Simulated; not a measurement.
## Single-point calculation of Pt

The run: single-point calculation of Pt (4 atoms in the cell). Method and program: DFT, PBEsol, PAW with the program's default frozen-core files, scalar-relativistic, no spin polarisation.

The structure was built on a prototype by a generator; it need not be a known phase. It belongs to a series of runs on one base structure; here: further holes in Pt by PAW files. Figures and captions count atoms from 1; the log counts them from 0 in places.

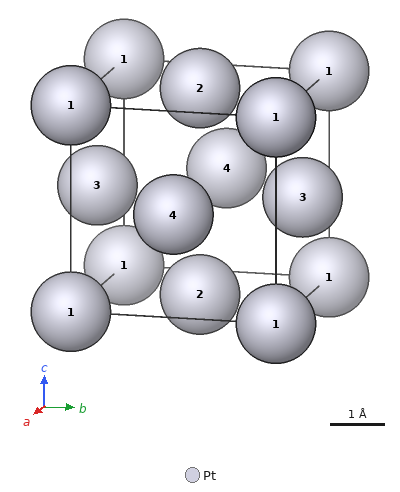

The structure (spheres-only view of the cell of the calculation, seen slightly off an axis; atoms are numbered from 1 in the order of the input).

### The input
```yaml
crystal:
  lattice:
    - [3.9715481022, 0.0, 0.0]
    - [0.0, 3.9715481022, 0.0]
    - [0.0, 0.0, 3.9715481022]
  atoms:
    - { symbol: Pt, position: [0.0, 0.0, 0.0] }
    - { symbol: Pt, position: [0.5, 0.5, 0.0] }
    - { symbol: Pt, position: [0.5, 0.0, 0.5] }
    - { symbol: Pt, position: [0.0, 0.5, 0.5] }
kpoints:
  mp_grid: { grid: [7, 7, 7] }
scf:
  occupations: { method: fermi_dirac, width: 0.0816 }
hamiltonian:
  xc: pbesol
  pseudopotentials: { kind: paw }
output:
  forces: true
  stress: true
  eigenvalues: true
  core_levels:
    shells: { Pt: ["2p", "3d", "4f"] }
    counted_from: fermi_level
    add_spin: false
  write_density: true
  write_potential: true
  elf: true
  volumetric_format: npy
```

Hardware: 1 thread of Intel Xeon (Granite Rapids), 64 GiB of memory available, shared host.

Launch command:
```bash
dft run input.yaml --threads 1 --pin off --max-ram 2560MiB --backend cpu --events-out ev --progress --plain --runs-dir out
```

### The program's output
```
Engine: dft, x86_64-unknown-linux-gnu
Pseudopotentials: kind: paw
Pseudopotential: Pt, paw, valence charge 18, recommended cutoff 420 eV (normal), Pt.paw
Functional definition: PBEsol
  exchange = pbesol_x
  correlation = pbesol_c
Crystal: 4 atoms, lattice volume = 62.644 Å³
Basis set: ecut = 420 eV, 1237 PW (Γ), exchange–correlation on 54×54×54 points (8 copies of the dense FFT grid, shifted against one another)
Bands: 44, of which v1, the nominal top of the filled ones, is band 36 counted from 1 (35 counted from 0)
Symmetry: 192 space group operations
Space group: Fm-3m (ITA 225), of the structure as read, at distance tolerance 4.0e-5 Å
k-points: 20 of 343
Non-local potential: Pt, projectors of the file, l = 0: 3, l = 1: 2, l = 2: 2, l = 3: 1
PAW form: soft (Blöchl's): semilocal exchange-correlation on the pseudo side does not see the compensation charge
PAW frozen core: Pt, regenerated for the run's functional, and the local potential with it (the file was generated under x = pbe(κ = 0.804, μ = 0.2195149727645171), c = pbe(β = 0.06672455060314922))
PAW one-centre angular grid: Pt, 590 points (default); XC on 64 Gauss nodes
Initial density: superposition of atomic densities (neutral atoms: chi_scale 0, normalization atom), corrected by the library's trained network
Initial wavefunctions: pseudopotential atomic-orbital guess
Functional: x = pbesol(κ = 0.804, μ = 0.12345679012345678), c = pbesol(β = 0.046)
SCF iter   1: F=—  HF=-49535.306441 eV  |F-HF|=—  |Δ(HF+E_count)|=         —  Δρ=7.09e-3  dr2=2.26e-2  ethr=1.77e-3  ⟨swp⟩=5.5  Hψ=2930  notcnv=0  defer=12
preconditioner: auto → Kerker (q_TF=auto, 2.792 Å⁻¹)  [metal: Δε(μ)=0.011 eV  Ē_g=8.866 eV  σ=0.082 eV  W_gap=0.03  n_scr=26 (ndim 8)  ℏωp=29.7 eV  f_vac=0.000  D(μ)=7.15/eV (n_scr^D=92)]
SCF iter   2: F=—  HF=-49535.304273 eV  |F-HF|=—  |Δ(HF+E_count)|=   2.17e-3  Δρ=3.62e-3  dr2=5.71e-3  ethr=3.13e-5  ⟨swp⟩=2.0  Hψ=1284  notcnv=0  defer=14
SCF iter   3: F=—  HF=-49535.302802 eV  |F-HF|=—  |Δ(HF+E_count)|=   1.47e-3  Δρ=4.42e-4  dr2=6.85e-5  ethr=7.92e-6  ⟨swp⟩=2.0  Hψ=1219  notcnv=0  defer=14
SCF iter   4: F=—  HF=-49535.302794 eV  |F-HF|=—  |Δ(HF+E_count)|=   8.10e-6  Δρ=8.74e-5  dr2=4.38e-6  ethr=9.51e-8  ⟨swp⟩=1.6  Hψ=1087  notcnv=0  defer=14
SCF iter   5: F=—  HF=-49535.302793 eV  |F-HF|=—  |Δ(HF+E_count)|=   5.49e-7  Δρ=2.59e-5  dr2=2.17e-7  ethr=6.08e-9  ⟨swp⟩=2.0  Hψ=1483  notcnv=0  defer=14
SCF iter   6: F=-49535.302793 eV  HF=-49535.302793 eV  |F-HF|=4.31e-9  |Δ(HF+E_count)|=   3.13e-8  Δρ=6.12e-6  dr2=1.64e-8  ethr=1.39e-10  ⟨swp⟩=10.7  Hψ=5112  notcnv=0
SCF 1 converged in 6 iterations: F = -49535.302793 eV  dr2 = 1.64e-8
  greatest PAW one-centre occupation: 1.000 electrons in one spin orbital (limit 2), on the Pt atom at site 3 (counted from 0), in its partial waves of l = 0
```

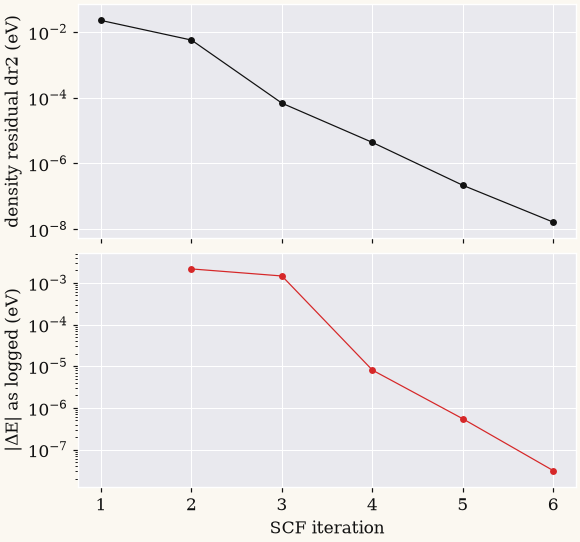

Convergence of the self-consistent field: density residual dr2 and size of the energy change against the SCF iteration. The residual falls at every step.

```
── core hole 1/3: 2p of Pt 0 ──
── 2p of Pt 0: 12128.635 eV over the cell without the hole, in 8 iterations ──
── core hole 2/3: 3d of Pt 0 ──
── 3d of Pt 0: 2140.215 eV over the cell without the hole, in 8 iterations ──
── core hole 3/3: 4f of Pt 0 ──
── 4f of Pt 0: 71.796 eV over the cell without the hole, in 8 iterations ──
SCF converged after 6 iterations
Free energy (F): -49535.302793 eV
Harris-Foulkes:  -49535.302793 eV  (|F-HF|=4.31e-9)
Internal energy: -49535.149032 eV  (E = F + TS)
E sigma→0 (E₀):  -49535.225913 eV
Entropy (-TS):   -0.153761 eV (-38.440 meV/atom)
Fermi energy:    22.090204 eV
--- Per-component energies (eV) ---
  E_band       = -597.008224
  E_kinetic    = 2546.175936
  E_local      = -6051.669985  (includes V_loc(G=0)·N_el)
  E_nonlocal   = 811.917500
  E_hartree    = 2233.280377
  E_xc         = -1039.285760
  E_vxc        = -1206.893872  (∫ρ·V_xc dr)
  E_paw        = -37264.792463  (= ΣΔE_a)
  E_vpaw       = -1163.091676  (= ΣTr[D̂ρ^β])
  E_aug_tail   = 0.000781  (compensation charges beyond the density's cutoff)
  E_ewald      = -10771.923342
  E_core_change = 1.147925  (= ΣΔE_core)
  E_smearing   = -0.153761  (= −TS)
  E_closure    = 0.000000  (closes the sum)
  Σ components = -49535.302793   (vs F -49535.302793, Δ=0.00e0)
--- Forces (eV/Å), atoms counted from 1 ---
  atom   1  Pt     0.00000000    -0.00000000    -0.00000000
  atom   2  Pt     0.00000000    -0.00000000     0.00000000
  atom   3  Pt     0.00000000    -0.00000000     0.00000000
  atom   4  Pt     0.00000000    -0.00000000    -0.00000000
  max |Σ_I F_I| component: 8.60e-29 eV/Å
--- Stress (GPa, compression-positive) ---
      -10.267207      -0.000000       0.000000
       -0.000000     -10.267207       0.000000
       -0.000000       0.000000     -10.267207
  P = ⅓ Tr σ = -10.2672 GPa (-102.672 kbar)
--- Band table (eV; the first three rows and the last of 20) ---
  k-point 0: bands = ["-76.3405", "-76.3039", "-76.3039", "-76.3039", "-30.7015", "-30.7015", "-30.7015", "-30.4670", "-30.4670", "-30.4670", "-30.4670", "-30.4670", "-30.4670", "-30.3109", "-30.3109", "-30.3109", "12.1892", "15.3646", "15.3646", "15.3646", "15.8020", "15.8020", "15.8020", "18.4892", "18.4892", "18.4892", "20.5449", "20.5449", "22.0949", "22.0949", "22.0949", "22.5379", "22.5379", "22.5379", "22.5379", "22.5379", "22.5379", "23.8487", "23.8487", "23.8487", "30.5168", "30.5168", "30.5168", "33.2799"]
  k-point 1: bands = ["-76.3387", "-76.3057", "-76.3039", "-76.3039", "-30.6901", "-30.6901", "-30.6831", "-30.4788", "-30.4788", "-30.4676", "-30.4676", "-30.4594", "-30.4594", "-30.3311", "-30.3187", "-30.3187", "12.4540", "15.4552", "15.5568", "15.5568", "15.9096", "15.9648", "15.9648", "18.3201", "18.6239", "18.6239", "20.3579", "20.6138", "21.2605", "21.2605", "21.8122", "21.8122", "22.0087", "22.2071", "22.2071", "22.5385", "22.5385", "22.6166", "25.2726", "25.2726", "30.0457", "30.0457", "32.1735", "33.0368"]
  k-point 2: bands = ["-76.3336", "-76.3108", "-76.3039", "-76.3039", "-30.6578", "-30.6578", "-30.6308", "-30.5116", "-30.5116", "-30.4687", "-30.4687", "-30.4378", "-30.4378", "-30.3873", "-30.3405", "-30.3405", "13.2132", "15.6010", "16.0688", "16.0688", "16.2217", "16.4500", "16.4500", "17.8739", "19.0220", "19.0220", "19.6943", "19.6943", "19.8741", "20.6113", "20.8104", "21.0764", "21.0764", "21.4153", "21.4153", "21.7735", "22.5399", "22.5399", "27.2530", "27.2530", "29.3295", "29.3295", "32.2657", "32.2657"]
  k-point 19: bands = ["-76.3143", "-76.3125", "-76.3125", "-76.3125", "-30.7140", "-30.7140", "-30.7140", "-30.7027", "-30.3841", "-30.3841", "-30.3841", "-30.3762", "-30.3762", "-30.3762", "-30.3685", "-30.3685", "15.0732", "15.2379", "15.2379", "15.2379", "18.3148", "18.3148", "18.3148", "18.4900", "18.4900", "18.5775", "18.5775", "18.5775", "20.5682", "20.5682", "20.5682", "20.8127", "21.9408", "21.9408", "22.1296", "22.1296", "22.1296", "23.1709", "23.1709", "23.1709", "27.7072", "27.7072", "27.7072", "28.7749"]
--- Core levels from the Fermi level (as output.core_levels.counted_from types it; a hole's nearest image at 4.0 Å) ---
  the holes have no spin, as output.core_levels.add_spin types it
  atom         alike  shell      binding/eV   shift/eV difference/eV images/eV   SCF
  Pt 0             4     2p       12128.635     +0.000     12128.635         –     8
  Pt 0             4     3d        2140.215     +0.000      2140.215         –     8
  Pt 0             4     4f          71.796     +0.000        71.796         –     8
  the dataset of Pt with a 2p hole: scattering error 0.005 eV; free atom: scalar-relativistic, large and small components
  the two lines of Pt's 2p: 2p1/2 +1139.069 eV and 2p3/2 -569.534 eV off its levels, 1 : 2 in strength
  the dataset of Pt with a 3d hole: scattering error 0.005 eV; free atom: scalar-relativistic, large and small components
  the two lines of Pt's 3d: 3d3/2 +48.050 eV and 3d5/2 -32.033 eV off its levels, 2 : 3 in strength
  the dataset of Pt with a 4f hole: scattering error 0.004 eV; free atom: scalar-relativistic, large and small components
  the two lines of Pt's 4f: 4f5/2 +1.890 eV and 4f7/2 -1.418 eV off its levels, 3 : 4 in strength
```

### File rho_z.tsv
```
# z_ang	rho[e/angstrom^3]
# format = dft-planar-average/11
# lattice	3.971548102	0.000000000	0.000000000
# lattice	0.000000000	3.971548102	0.000000000
# lattice	0.000000000	0.000000000	3.971548102
# sites	4
# site	78	0.000000000	0.000000000	0.000000000
# site	78	1.985774051	1.985774051	0.000000000
# site	78	1.985774051	0.000000000	1.985774051
# site	78	0.000000000	1.985774051	1.985774051
0.000000	2.009703e0
0.147094	1.901644e0
0.294189	1.615068e0
0.441283	1.235859e0
0.588377	8.646559e-1
0.735472	5.877622e-1
0.882566	4.449513e-1
1.029661	4.194231e-1
1.176755	4.996653e-1
1.323849	7.104865e-1
1.470944	1.043133e0
1.618038	1.430808e0
1.765132	1.775936e0
1.912227	1.982007e0
2.059321	1.982007e0
2.206416	1.775936e0
2.353510	1.430808e0
2.500604	1.043133e0
2.647699	7.104865e-1
2.794793	4.996653e-1
2.941887	4.194231e-1
3.088982	4.449513e-1
3.236076	5.877622e-1
3.383171	8.646559e-1
3.530265	1.235859e0
3.677359	1.615068e0
3.824454	1.901644e0
```

### File v_z.tsv
```
# z_ang	v_es[eV]	v_tot[eV]
# format = dft-planar-average/11
# xc	pbesol
# density_cutoff_ev	1680
# datasets	Pt=:simpson_from_first_knot:soft:shift=-937721
# lattice	3.971548102	0.000000000	0.000000000
# lattice	0.000000000	3.971548102	0.000000000
# lattice	0.000000000	0.000000000	3.971548102
# sites	4
# site	78	0.000000000	0.000000000	0.000000000
# site	78	1.985774051	1.985774051	0.000000000
# site	78	1.985774051	0.000000000	1.985774051
# site	78	0.000000000	1.985774051	1.985774051
0.000000	2.389603e0	-1.339319e1
0.147094	3.155798e0	-1.243743e1
0.294189	5.369735e0	-9.675726e0
0.441283	8.746712e0	-5.483114e0
0.588377	1.276571e1	-5.508492e-1
0.735472	1.659933e1	4.091110e0
0.882566	1.921538e1	7.236717e0
1.029661	1.978731e1	7.923993e0
1.176755	1.812185e1	5.922756e0
1.323849	1.476921e1	1.881775e0
1.470944	1.071988e1	-3.052723e0
1.618038	6.939200e0	-7.722850e0
1.765132	4.094477e0	-1.126607e1
1.912227	2.582331e0	-1.315285e1
2.059321	2.582331e0	-1.315285e1
2.206416	4.094477e0	-1.126607e1
2.353510	6.939200e0	-7.722850e0
2.500604	1.071988e1	-3.052723e0
2.647699	1.476921e1	1.881775e0
2.794793	1.812185e1	5.922756e0
2.941887	1.978731e1	7.923993e0
3.088982	1.921538e1	7.236717e0
3.236076	1.659933e1	4.091110e0
3.383171	1.276571e1	-5.508492e-1
3.530265	8.746712e0	-5.483114e0
3.677359	5.369735e0	-9.675726e0
3.824454	3.155798e0	-1.243743e1
```

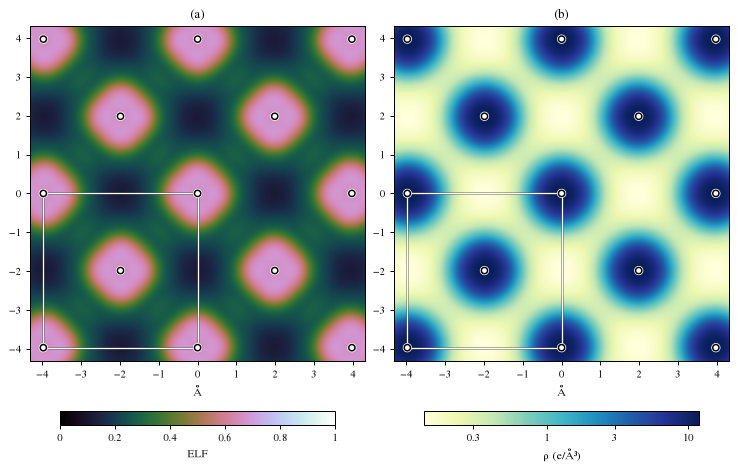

(a) ELF; (b) valence charge density (pseudo) on the (100) plane of the conventional cell. Circles mark the nuclei in the plane (Pt). The section cuts through Pt sites. Pt–Pt (2.81 Å): ρ is about 0.36 e/Å³ halfway; the ELF is about 0.30 at the midpoint (no localised pair between them). Away from the nuclei the density in this plane falls to 0.13 e/Å³ at its lowest. The strong features right at Pt lie inside the PAW spheres (semicore, d or f shells) and say nothing about bonding. The fields are those of the smooth PAW valence density.

### Key numbers

```json
{"quantity": "outcome", "value": "converged"}
{"quantity": "space group (tolerance 0.01 Å)", "value": "Fm-3m (225)"}
{"quantity": "electrons treated", "value": "72"}
{"quantity": "free energy", "value": "−49535.3028 eV"}
{"quantity": "Fermi energy", "value": "22.090 eV"}
{"quantity": "pressure", "value": "−10.27 GPa"}
{"quantity": "largest force (length of the vector)", "value": "under 0.001 eV/Å"}
{"quantity": "wall time", "value": "7.7 s"}
{"quantity": "peak memory", "value": "0.43 GiB"}
```

### Notes

Spin–orbit coupling is left out, which matters for Pt. The cell is under a tension of 10.3 GPa at this level, so it is not at its equilibrium volume.
